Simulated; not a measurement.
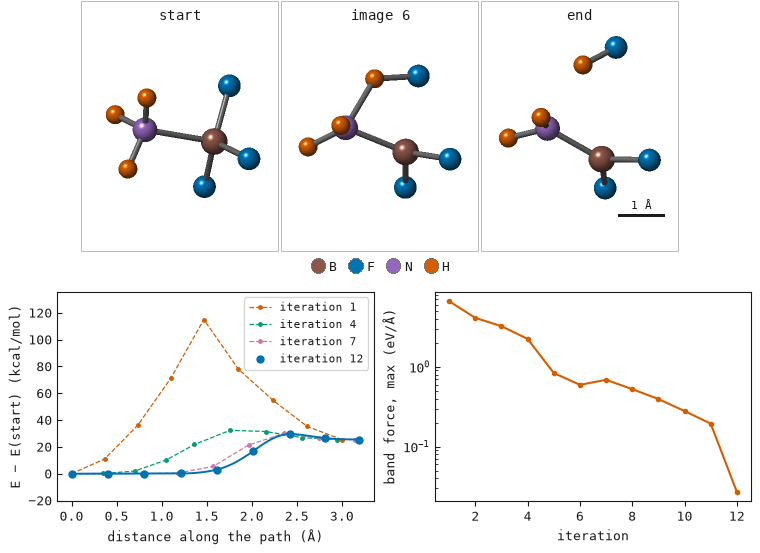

NEB run on BNH₃F₃. Images are numbered from 0 (start) to 8 (end). The plot follows the band through its iterations. The picture is a ball-and-stick view, seen at a tilt.

Method: RKS PBE-D4/cc-pVDZ. Set-up: 7 movable images; climbing image; force threshold 0.05 eV/Å; iteration limit 60; starting path through a guess of the saddle point.

Question: Judge this run.

Answer: The result is final at these settings. The band converged in 12 iterations. The largest component of the band force went from 6.6 to 0.027 eV/Å. The climbing image converged on the top of the path. Its vibrational analysis gives one imaginary mode (516i cm⁻¹), as a transition state must have. The first iteration put the highest image at 115.0 kcal/mol. The energy climbs by 29.6 kcal/mol to image 6 and then falls by 4.1 kcal/mol, so the end point sits at +25.5 kcal/mol.

Wall times: PBE-D4/cc-pVDZ vibrational analysis, 13 s; PBE-D4/cc-pVDZ path search (8 atoms), 36 s. They ran on 2 threads of AMD EPYC 9R45 (Zen 5). Each time covers all that its run computed. The hosts were shared, and the program was a development build.
